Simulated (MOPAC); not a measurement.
Run report: SiNH$_{4}$O (charge +1), geometry relaxation (part 1 of 2)

- system: SiNH$_{4}$O, charge +1
- method: AM1, closed shell (MOPAC 23.2.5)

The geometry was optimised with AM1.

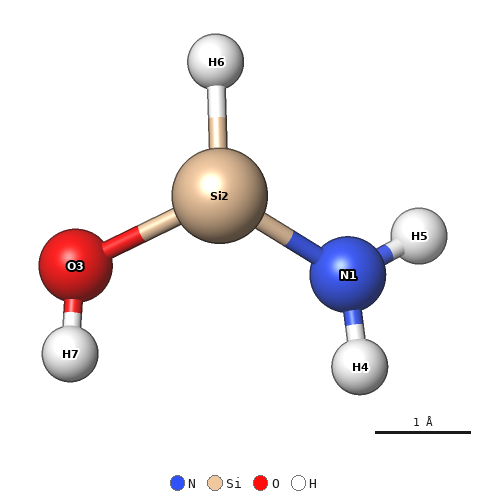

Fig. 1: The starting structure (ball-and-stick view, seen on its broad side; atoms are numbered from 1 in the order of the input). Bond lengths as drawn: H–N 0.98 to 0.99 Å, H–O 0.95 Å, H–Si 1.46 Å, N–Si 1.68 Å and O–Si 1.76 Å.

**The input (job.mop)**
```
AM1 DISP GNORM=0.05 CYCLES=300 CHARGE=1 AUX(PRECISION=9) THREADS=1
optimise of H4NOSi

N     -0.726195 +1     0.626307 +1    -0.527346 +1
Si     0.264336 +1     0.170682 +1     0.748699 +1
O      1.546242 +1    -0.936100 +1     0.254860 +1
H     -0.384716 +1     0.980963 +1    -1.380278 +1
H     -1.708838 +1     0.555666 +1    -0.532714 +1
H     -0.434113 +1    -0.435242 +1     1.874510 +1
H      2.052055 +1    -0.628565 +1    -0.486252 +1
```

Run as:
```bash
mopac job.mop
```

**The program's output**
```
MOPAC v23.2.5
AM1 CALCULATION RESULTS

 *  AM1        - The AM1 Hamiltonian to be used
 *
 *
 *
 *                 CHARGE ON SYSTEM = +1
 *
 *
 *
 *  THREADS=1  - MULTI-THREADING NOT USED
 *  CYCLES=    - DO A MAXIMUM OF 300 STEPS
 *  GNORM      - EXIT WHEN GRADIENT NORM DROPS BELOW 0.050
 *  AUX        - OUTPUT AUXILIARY INFORMATION
 *  DISP       - PRINT DISPERSION AND HYDROGEN BOND ENERGIES
AM1 DISP GNORM=0.05 CYCLES=300 CHARGE=1 AUX(PRECISION=9) THREADS=1
 optimise of H4NOSi

   ATOM   CHEMICAL          X               Y               Z
  NUMBER   SYMBOL      (ANGSTROMS)     (ANGSTROMS)     (ANGSTROMS)

     1       N         -0.72619500  *   0.62630700  *  -0.52734600  *
     2      Si          0.26433600  *   0.17068200  *   0.74869900  *
     3       O          1.54624200  *  -0.93610000  *   0.25486000  *
     4       H         -0.38471600  *   0.98096300  *  -1.38027800  *
     5       H         -1.70883800  *   0.55566600  *  -0.53271400  *
     6       H         -0.43411300  *  -0.43524200  *   1.87451000  *
     7       H          2.05205500  *  -0.62856500  *  -0.48625200  *

          CARTESIAN COORDINATES

    NO.       ATOM           X           Y           Z

     1         N         -0.7262      0.6263     -0.5273
     2        Si          0.2643      0.1707      0.7487
     3         O          1.5462     -0.9361      0.2549
     4         H         -0.3847      0.9810     -1.3803
     5         H         -1.7088      0.5557     -0.5327
     6         H         -0.4341     -0.4352      1.8745
     7         H          2.0521     -0.6286     -0.4863

           Empirical Formula: H4 N O Si  =     7 atoms

      MOLECULAR POINT GROUP   :   C1

      RHF CALCULATION, NO. OF DOUBLY OCCUPIED LEVELS = 9

          Geometry optimization using EF

          DIAGONAL MATRIX USED AS START HESSIAN
```

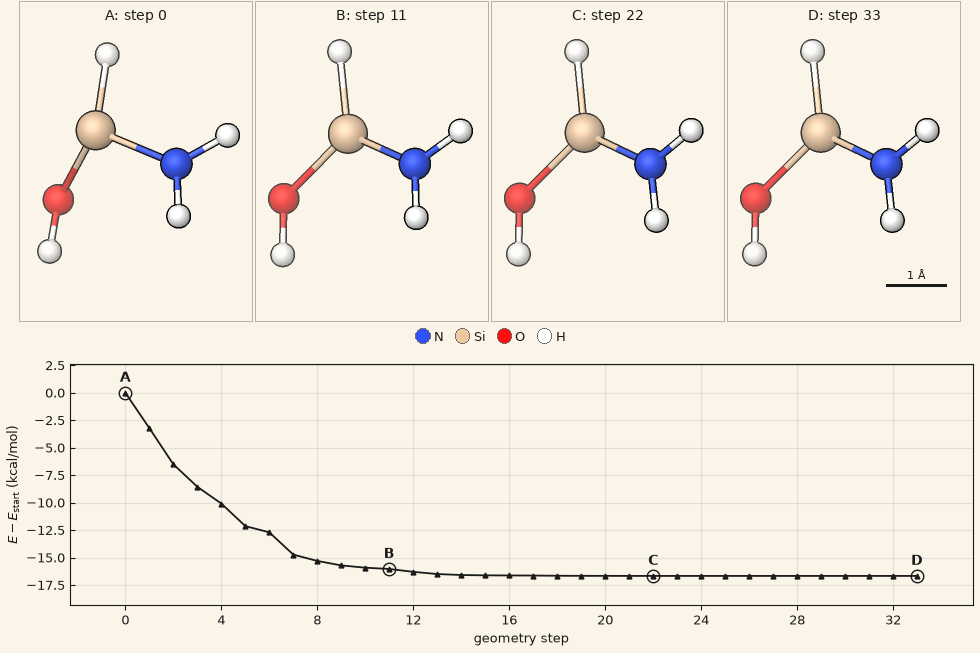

Fig. 2: Frames of the relaxation (ball-and-stick view, seen at a tilt) above the curves, on which the letters mark them (steps are counted from 0).

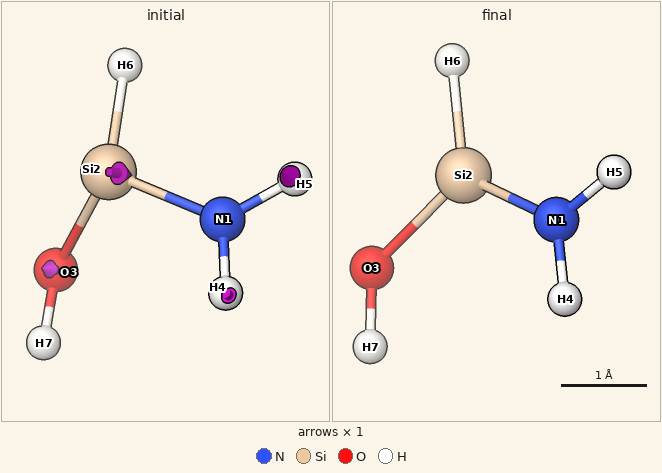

Fig. 3: Before (left) and after (right) the relaxation, at one scale (ball-and-stick view, seen at a tilt). The pink arrows give the displacements, at true length. Si2 moves most after the best rigid fit: 0.41 Å. Largest moves by element: Si 0.41 Å, H 0.38 Å, O 0.26 Å, N 0.05 Å. Among the contacts that change: Si2–O3 1.764 → 1.692 Å, N1–Si2 1.678 → 1.625 Å, Si2–H6 1.457 → 1.435 Å, N1–H5 0.985 → 0.999 Å. Among the angles that change: Si2–O3–H7 113.8° → 124.4°, N1–Si2–H6 114.7° → 124.8°, O3–Si2–H6 107.7° → 115.7°. After 33 geometry steps the energy has fallen by 16.7 kcal/mol. Largest force component: 2.3 eV/Å at the start, 0.00093 eV/Å at the end. (Atoms are counted from 1 in the order of the input.)

```
 CYCLE:     1 TIME:   0.008 TIME LEFT:  2.00D  GRAD.:   112.023 HEAT:  94.55368
 CYCLE:     2 TIME:   0.008 TIME LEFT:  2.00D  GRAD.:   111.853 HEAT:  91.34302
 CYCLE:     3 TIME:   0.000 TIME LEFT:  2.00D  GRAD.:    89.359 HEAT:  88.04960
 CYCLE:     4 TIME:   0.008 TIME LEFT:  2.00D  GRAD.:    64.175 HEAT:  86.00309
 CYCLE:     5 TIME:   0.000 TIME LEFT:  2.00D  GRAD.:    60.812 HEAT:  84.47713
 CYCLE:     6 TIME:   0.000 TIME LEFT:  2.00D  GRAD.:    54.054 HEAT:  82.42612
 CYCLE:     7 TIME:   0.008 TIME LEFT:  2.00D  GRAD.:    63.569 HEAT:  81.85685
 CYCLE:     8 TIME:   0.000 TIME LEFT:  2.00D  GRAD.:    30.443 HEAT:  79.82838
 CYCLE:     9 TIME:   0.008 TIME LEFT:  2.00D  GRAD.:    29.058 HEAT:  79.25532
 CYCLE:    10 TIME:   0.000 TIME LEFT:  2.00D  GRAD.:    23.789 HEAT:  78.84664
 CYCLE:    11 TIME:   0.000 TIME LEFT:  2.00D  GRAD.:     9.276 HEAT:  78.63888
 CYCLE:    12 TIME:   0.008 TIME LEFT:  2.00D  GRAD.:     9.625 HEAT:  78.52216
 CYCLE:    13 TIME:   0.000 TIME LEFT:  2.00D  GRAD.:    12.555 HEAT:  78.26063
 CYCLE:    14 TIME:   0.000 TIME LEFT:  2.00D  GRAD.:     8.973 HEAT:  78.06182
 CYCLE:    15 TIME:   0.008 TIME LEFT:  2.00D  GRAD.:     4.273 HEAT:  77.97279
 CYCLE:    16 TIME:   0.000 TIME LEFT:  2.00D  GRAD.:     3.589 HEAT:  77.94243
 CYCLE:    17 TIME:   0.008 TIME LEFT:  2.00D  GRAD.:     2.557 HEAT:  77.93301
 CYCLE:    18 TIME:   0.000 TIME LEFT:  2.00D  GRAD.:     2.133 HEAT:  77.92552
 CYCLE:    19 TIME:   0.000 TIME LEFT:  2.00D  GRAD.:     2.993 HEAT:  77.90515
 CYCLE:    20 TIME:   0.008 TIME LEFT:  2.00D  GRAD.:     2.013 HEAT:  77.89703
 CYCLE:    21 TIME:   0.000 TIME LEFT:  2.00D  GRAD.:     1.818 HEAT:  77.89565
 CYCLE:    22 TIME:   0.000 TIME LEFT:  2.00D  GRAD.:     0.624 HEAT:  77.89113
 CYCLE:    23 TIME:   0.000 TIME LEFT:  2.00D  GRAD.:     0.443 HEAT:  77.89090
 CYCLE:    24 TIME:   0.008 TIME LEFT:  2.00D  GRAD.:     0.404 HEAT:  77.89061
 CYCLE:    25 TIME:   0.000 TIME LEFT:  2.00D  GRAD.:     0.208 HEAT:  77.89049
 CYCLE:    26 TIME:   0.000 TIME LEFT:  2.00D  GRAD.:     0.127 HEAT:  77.89046
 CYCLE:    27 TIME:   0.000 TIME LEFT:  2.00D  GRAD.:     0.113 HEAT:  77.89043
 CYCLE:    28 TIME:   0.008 TIME LEFT:  2.00D  GRAD.:     0.167 HEAT:  77.89037
 CYCLE:    29 TIME:   0.000 TIME LEFT:  2.00D  GRAD.:     0.097 HEAT:  77.89035
 CYCLE:    30 TIME:   0.000 TIME LEFT:  2.00D  GRAD.:     0.094 HEAT:  77.89033
 CYCLE:    31 TIME:   0.000 TIME LEFT:  2.00D  GRAD.:     0.113 HEAT:  77.89031
 CYCLE:    32 TIME:   0.008 TIME LEFT:  2.00D  GRAD.:     0.088 HEAT:  77.89028
 CYCLE:    33 TIME:   0.000 TIME LEFT:  2.00D  GRAD.:     0.055 HEAT:  77.89028
 CYCLE:    34 TIME:   0.000 TIME LEFT:  2.00D  GRAD.:     0.041 HEAT:  77.89030

     GRADIENT =  0.04144 IS LESS THAN CUTOFF =  0.05000

 -------------------------------------------------------------------------------
 AM1 DISP GNORM=0.05 CYCLES=300 CHARGE=1 AUX(PRECISION=9) THREADS=1
 optimise of H4NOSi

     GEOMETRY OPTIMISED USING EIGENVECTOR FOLLOWING (EF).
     SCF FIELD WAS ACHIEVED

                              AM1 CALCULATION

          FINAL HEAT OF FORMATION =         77.89030 KCAL/MOL =     325.89301 KJ/MOL

          TOTAL ENERGY            =     -15241.58309 KCAL/MOL = ELECTRONIC ENERGY + CORE-CORE REPULSION
          ENERGY OF ATOMS         =      15319.47339 KCAL/MOL
                              SUM =         77.89030 KCAL/MOL
          DISPERSION ENERGY       =          0.00000 KCAL/MOL
                              SUM =         77.89030 KCAL/MOL = FINAL HEAT OF FORMATION

          TOTAL ENERGY            =       -660.93760 EV
          ELECTRONIC ENERGY       =      -1547.84745 EV
          CORE-CORE REPULSION     =        886.90985 EV
          COSMO AREA              =         96.56 SQUARE ANGSTROMS
          COSMO VOLUME            =         82.67 CUBIC ANGSTROMS

          GRADIENT NORM           =          0.04144          =       0.01566 PER ATOM
          IONIZATION POTENTIAL    =         17.202528 EV
          HOMO LUMO ENERGIES (EV) =        -17.203 -6.175
          NO. OF FILLED LEVELS    =          9
          MOLECULAR WEIGHT        =         62.1232         POINT GROUP:  Cs

          MOLECULAR DIMENSIONS (Angstroms)

            Atom       Atom       Distance
            H     7    H     5     4.08996
            H     6    H     4     3.59522
           Si     2    O     3     0.00098

          SCF CALCULATIONS        =         37

          WALL-CLOCK TIME         =      0.102 SECONDS
          COMPUTATION TIME        =      0.056 SECONDS

   ATOM   CHEMICAL          X               Y               Z
  NUMBER   SYMBOL      (ANGSTROMS)     (ANGSTROMS)     (ANGSTROMS)

     1       N         -0.70855566  *   0.65936593  *  -0.51111328  *
     2      Si          0.13552540  *  -0.07537252  *   0.66695902  *
     3       O          1.64668312  *  -0.74837420  *   0.31277286  *
     4       H         -0.41037320  *   0.75574475  *  -1.45724943  *
     5       H         -1.60577329  *   1.08472310  *  -0.40520828  *
     6       H         -0.30203995  *  -0.20974961  *   2.02752508  *
     7       H          2.05659909  *  -0.73021172  *  -0.54956594  *

                             CARTESIAN COORDINATES

   1    N       -0.708555665     0.659365933    -0.511113279
   2   Si        0.135525402    -0.075372516     0.666959023
   3    O        1.646683124    -0.748374196     0.312772859
   4    H       -0.410373201     0.755744747    -1.457249433
   5    H       -1.605773291     1.084723095    -0.405208277
   6    H       -0.302039950    -0.209749614     2.027525084
   7    H        2.056599088    -0.730211717    -0.549565943

           Empirical Formula: H4 N O Si  =     7 atoms

      MOLECULAR POINT GROUP   :   Cs

                  EIGENVALUES
 -41.84849 -39.19838 -24.46280 -23.13118 -22.92967 -19.41865 -19.18858 -18.76036
 -17.20253  -6.17505  -4.77149  -4.47034  -3.80299  -0.66423  -0.06740   0.46811

              NET ATOMIC CHARGES AND DIPOLE CONTRIBUTIONS

  ATOM NO.   TYPE          CHARGE      No. of ELECS.   s-Pop       p-Pop
    1          N          -0.685966        5.6860     1.51030     4.17566
    2         Si           1.574759        2.4252     0.80313     1.62211
    3          O          -0.579361        6.5794     1.83229     4.74707
    4          H           0.250584        0.7494     0.74942
    5          H           0.261840        0.7382     0.73816
    6          H          -0.123928        1.1239     1.12393
    7          H           0.302072        0.6979     0.69793
 DIPOLE           X         Y         Z       TOTAL
 POINT-CHG.    -2.116     0.984     0.339     2.358
 HYBRID        -0.114     0.471    -1.583     1.655
 SUM           -2.230     1.456    -1.244     2.939

          ATOMIC ORBITAL ELECTRON POPULATIONS

     Atom    s        px        py        pz
    1  N   1.51030   1.32255   1.59817   1.25494
    2 Si   0.80313   0.48417   0.45097   0.68697
    3  O   1.83229   1.51666   1.78229   1.44812
    4  H   0.74942
    5  H   0.73816
    6  H   1.12393
    7  H   0.69793

 *                    *
 * JOB ENDED NORMALLY *
 *                    *

 TOTAL JOB TIME:             0.11 SECONDS

 == MOPAC DONE ==
```

**Trajectory as extended XYZ (Å, eV, eV/Å), 34 frames, from step=0 to step=33**
```
7
Properties=species:S:1:pos:R:3:forces:R:3 step=0 energy=4.10024
N    -0.7262    0.6263   -0.5273    1.9196  -0.4204   1.5590
Si    0.2643    0.1707    0.7487   -1.0252  -2.2892  -1.8305
O     1.5462   -0.9361    0.2549   -1.1439   2.1053   0.6959
H    -0.3847    0.9810   -1.3803   -0.0168   0.0955  -0.4410
H    -1.7088    0.5557   -0.5327   -0.4986   0.3609   0.1756
H    -0.4341   -0.4352    1.8745    0.2949   0.4935   0.1865
H     2.0521   -0.6286   -0.4863    0.4700  -0.3457  -0.3455
7
Properties=species:S:1:pos:R:3:forces:R:3 step=1 energy=3.96101
N    -0.6973    0.6237   -0.4806   -1.0136   1.0058  -2.7659
Si    0.2590    0.1425    0.6983   -0.7665  -1.9489   1.7232
O     1.5253   -0.9007    0.2793    1.0117   1.0628  -0.8506
H    -0.3852    0.9805   -1.3943   -0.3473  -0.4161   1.0319
H    -1.7155    0.5673   -0.5233    0.7613   0.3921   0.4089
H    -0.4275   -0.4158    1.8849    0.4679   0.5600  -0.1402
H     2.0568   -0.6415   -0.4976   -0.1135  -0.6556   0.5927
7
Properties=species:S:1:pos:R:3:forces:R:3 step=2 energy=3.81819
N    -0.6895    0.6364   -0.5165   -0.8685  -0.6043   1.3390
Si    0.2575    0.1038    0.7154   -2.4775  -0.0107  -0.0581
O     1.5173   -0.8635    0.2728    1.6929  -0.2475  -0.4984
H    -0.3928    0.9638   -1.3764    0.3030   0.4083  -1.0584
H    -1.7128    0.5852   -0.4901    0.9428   0.4445   0.0606
H    -0.4117   -0.3761    1.9013    0.2111   0.3154   0.2018
H     2.0562   -0.6735   -0.4954    0.1962  -0.3057   0.0134
7
Properties=species:S:1:pos:R:3:forces:R:3 step=3 energy=3.72945
N    -0.6937    0.6384   -0.5141    0.2528  -0.1436   0.1562
Si    0.2315    0.0990    0.7252   -0.6094  -0.7823  -1.0059
O     1.5465   -0.8653    0.2594   -0.6140   0.2733   1.4032
H    -0.3881    0.9655   -1.4068   -0.0445  -0.0705   0.1689
H    -1.6928    0.6051   -0.4839    0.0135   0.4307   0.0099
H    -0.4023   -0.3511    1.9096    0.0124   0.1375   0.5583
H     2.0588   -0.6957   -0.4868    0.9891   0.1548  -1.2905
7
Properties=species:S:1:pos:R:3:forces:R:3 step=4 energy=3.66328
N    -0.6980    0.6461   -0.5137    0.9177  -0.0814  -0.1457
Si    0.2079    0.0826    0.7108    0.2853  -1.2134  -0.3962
O     1.5691   -0.8614    0.2809    0.3618   0.9167  -0.7729
H    -0.3861    0.9667   -1.4060   -0.0578  -0.0469   0.0926
H    -1.6732    0.6353   -0.4682   -1.0338   0.4584  -0.0531
H    -0.3907   -0.3274    1.9446    0.0859   0.1917   0.2580
H     2.0759   -0.7081   -0.5499   -0.5591  -0.2252   1.0174
7
Properties=species:S:1:pos:R:3:forces:R:3 step=5 energy=3.57434
N    -0.6814    0.6512   -0.5111   -0.8505   0.1545  -0.5133
Si    0.1875    0.0397    0.6858    0.1697  -1.0774   1.3865
O     1.5769   -0.8255    0.2809    0.4672   0.1333  -0.0611
H    -0.3884    0.9593   -1.4061    0.1023   0.0233  -0.1699
H    -1.6774    0.6894   -0.4462   -0.1405   0.4535  -0.1277
H    -0.3748   -0.2775    2.0273    0.4079   0.2915  -0.7271
H     2.0813   -0.7404   -0.5322   -0.1561   0.0212   0.2127
7
Properties=species:S:1:pos:R:3:forces:R:3 step=6 energy=3.54965
N    -0.6769    0.6627   -0.5217   -0.5277  -0.1577  -0.2934
Si    0.1754   -0.0219    0.7064   -1.1009   0.6464  -0.7528
O     1.5835   -0.7815    0.2786    1.3464  -0.5130  -0.3563
H    -0.3890    0.9523   -1.4620   -0.1528  -0.4425   1.2431
H    -1.6854    0.7633   -0.4422    0.7176   0.3238  -0.1632
H    -0.3485   -0.2052    2.0358    0.1210   0.0096  -0.1143
H     2.0849   -0.7728   -0.5486   -0.4036   0.1334   0.4369
7
Properties=species:S:1:pos:R:3:forces:R:3 step=7 energy=3.46169
N    -0.6889    0.6625   -0.5140   -0.5444  -0.3151   0.4589
Si    0.1566   -0.0342    0.6904    0.2210   0.0134  -0.6471
O     1.6139   -0.7805    0.2849    0.0377  -0.0415   0.4727
H    -0.3902    0.9375   -1.4113    0.3387  -0.0037  -0.3568
H    -1.6765    0.8124   -0.4529    0.0244   0.2969   0.0428
H    -0.3305   -0.1667    2.0198   -0.0086  -0.0947   0.2076
H     2.0819   -0.7836   -0.5420   -0.0689   0.1448  -0.1781
7
Properties=species:S:1:pos:R:3:forces:R:3 step=8 energy=3.43684
N    -0.7124    0.6680   -0.5063    0.5568  -0.2906  -0.1646
Si    0.1539   -0.0539    0.6613   -0.1363   0.0295   0.4288
O     1.6342   -0.7758    0.3061    0.0821  -0.0216   0.2418
H    -0.3840    0.9306   -1.4087    0.0448  -0.0865  -0.0759
H    -1.6710    0.8657   -0.4407   -0.7136   0.4000   0.0968
H    -0.3166   -0.1420    2.0387    0.1652  -0.0986  -0.3705
H     2.0769   -0.7905   -0.5355    0.0011   0.0678  -0.1565
```
